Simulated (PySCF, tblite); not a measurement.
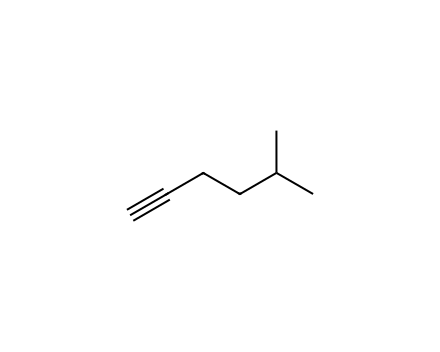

A structural formula.

Question: Write the SMILES.

Answer: C#CCCC(C)C

Question: Give the formula, hydrogens included.

Answer: C7H12.

Question: An optimisation with GFN2-xTB gave a structure of which point group?

Answer: C1. Other conformers may differ.

More results for the same structure follow; atom numbers are the same in all pictures, views and colours differ. Computed geometry: GFN2-xTB optimisation. A GFN2-xTB frequency run at this geometry shows a minimum.

## NMR shielding

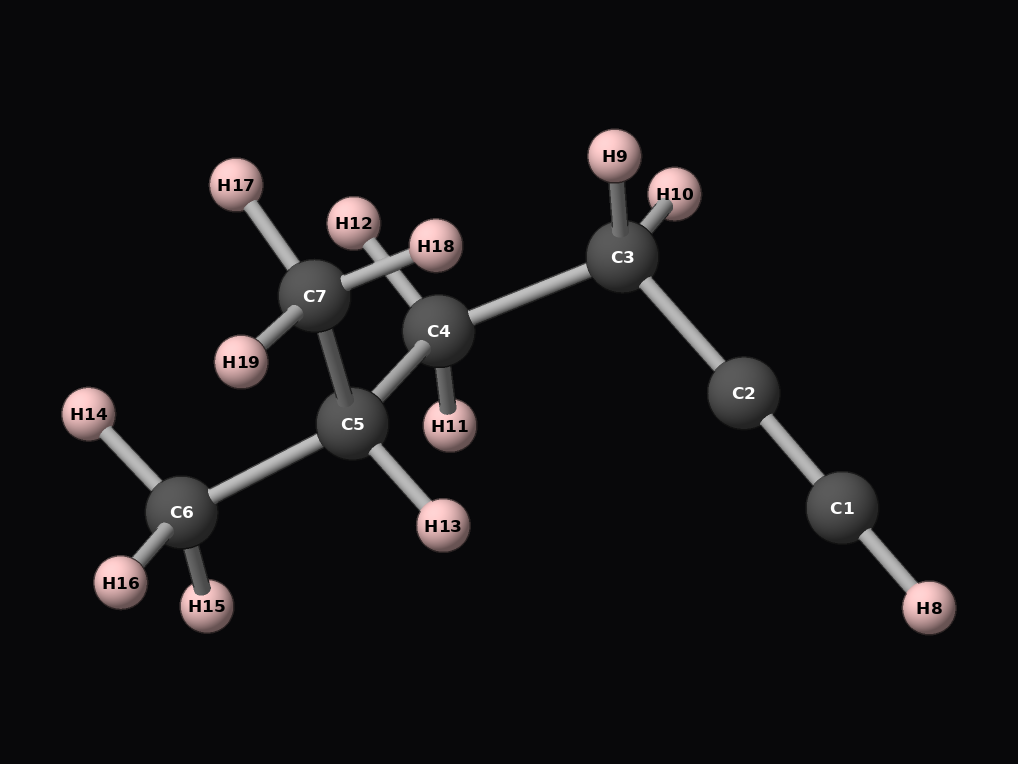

The questions are on isotropic NMR shieldings of the C atoms. A GFN2-xTB frequency run at this geometry shows a minimum. Level of theory: GIAO PBE0/pcSseg-1 NMR shielding, non-relativistic, gas phase (PySCF 2.14.0).

Question: Which C atom is the most shielded (lowest chemical shift)?

Answer: C3 (168.5 ppm).

Question: Which C atom is the least shielded (highest chemical shift)?

Answer: C2 (98.2 ppm).

Question: How wide is the range of C shifts?

Answer: 70.3 ppm.

List the isotropic NMR shieldings of the C atoms.

```
atom  σ (ppm)
  C1    111.3
  C2     98.2
  C3    168.5
  C4    146.0
  C5    158.5
  C6    160.5
  C7    165.5
```

## Electronic properties

A GFN2-xTB frequency run at this geometry shows a minimum. Properties computed with PBE0/pcSseg-1, gas phase (PySCF 2.14.0).

Predict the main results.

- dipole moment: 0.62 D
- HOMO energy (Kohn–Sham orbital): −7.67 eV
- LUMO energy (Kohn–Sham orbital): 1.13 eV
- HOMO–LUMO gap: 8.80 eV

## Bond orders

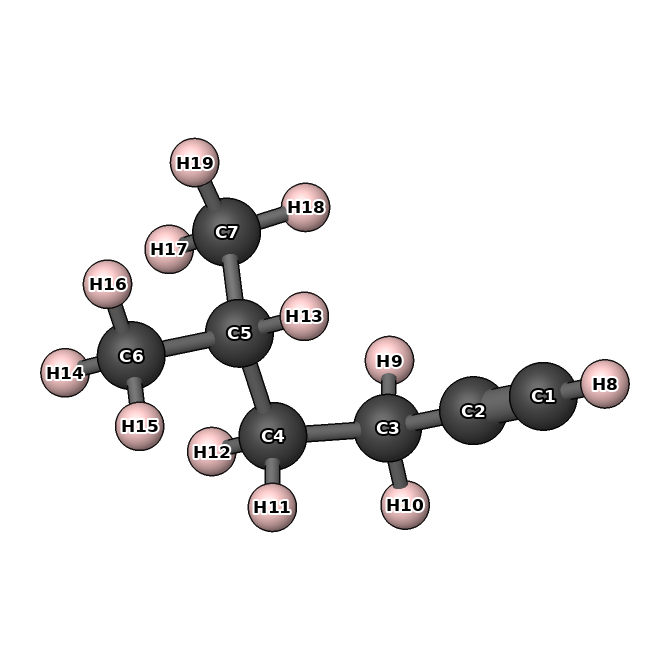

The thickness of each stick grows with its Mayer bond order. A GFN2-xTB frequency run at this geometry shows a minimum. Method: PBE0/pcSseg-1 (PySCF 2.14.0).

Question: Which bond between heavy atoms has the highest Mayer bond order?

Answer: C1–C2, 2.57, at a length of 1.197 Å.

List the Mayer bond orders of C1–C2, C2–C3, C3–C4, C4–C5, C5–C6, C5–C7 (bonds between heavy atoms, one of each equivalent set).

```
 bond  Mayer order  length (Å)
C1–C2         2.57       1.197
C2–C3         1.06       1.449
C3–C4         1.06       1.533
C4–C5         1.00       1.532
C5–C6         1.05       1.528
C5–C7         1.02       1.527
```

One of the runs behind this, the PBE0/pcSseg-1 NMR shielding run (19 atoms in its input), needed 61 s on one thread (processor not recorded).
